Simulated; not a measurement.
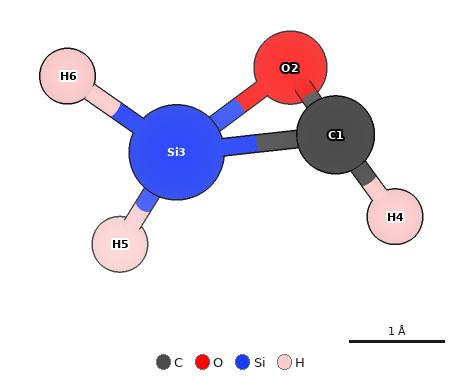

CH3OSi (charge −1), before the relaxation. Style: ball-and-stick. Shown at a tilt.

Level of theory: RKS PBE0-D4/def2-TZVPD.

Input
```yaml
crystal:
  periodic: [false, false, false]
  atoms:
    - {symbol: C, position_ang: [-1.098940, -0.697720, 0.159560]}
    - {symbol: O, position_ang: [0.414170, -1.162970, 0.083420]}
    - {symbol: Si, position_ang: [0.287990, 0.465590, 0.166230]}
    - {symbol: H, position_ang: [-1.456870, -0.813470, -0.904350]}
    - {symbol: H, position_ang: [1.030210, 1.152830, -0.929210]}
    - {symbol: H, position_ang: [0.823450, 1.055740, 1.424350]}
basis:
  gaussian: {orbitals: def2-TZVPD}
total_charge: -1
hamiltonian: {xc: pbe0, dispersion: d4}
relax: {f_tol: 0.005, max_steps: 200}
```

Command:
```bash
dft run in.yaml --threads 2 --pin off --events-out ev --progress --plain --max-ram 4352MiB
```

> Predict the outcome.

Over 7 geometry steps the energy falls by 0.024 eV. The largest force component goes from 0.68 to 0.00073 eV/Å. The largest moves after the best rigid fit, 0.043 Å, are those of O2 and H6. Largest moves by element: H 0.043 Å, O 0.043 Å, Si 0.029 Å, C 0.013 Å. Near-neighbour distances that change, for instance: C1–O2 1.585 → 1.611 Å, Si3–H5 1.491 → 1.511 Å, O2–Si3 1.636 → 1.652 Å, C1–H4 1.128 → 1.113 Å. Bond angles that change, for instance: O2–Si3–H6 114.2° → 117.4°.

The structure at the end:

```xyz
6

C    -1.1036   -0.7097    0.1569
O     0.4277   -1.2013    0.0687
Si    0.2964    0.4414    0.1792
H    -1.4526   -0.7755   -0.8982
H     1.0215    1.1492   -0.9412
H     0.8106    1.0958    1.4345
```

The PBE0-D4/def2-TZVPD relaxation behind this (6 atoms in its input) took 21 s (wall time) on 2 threads of Arm Neoverse V1. The host was shared, and the program was a development build.
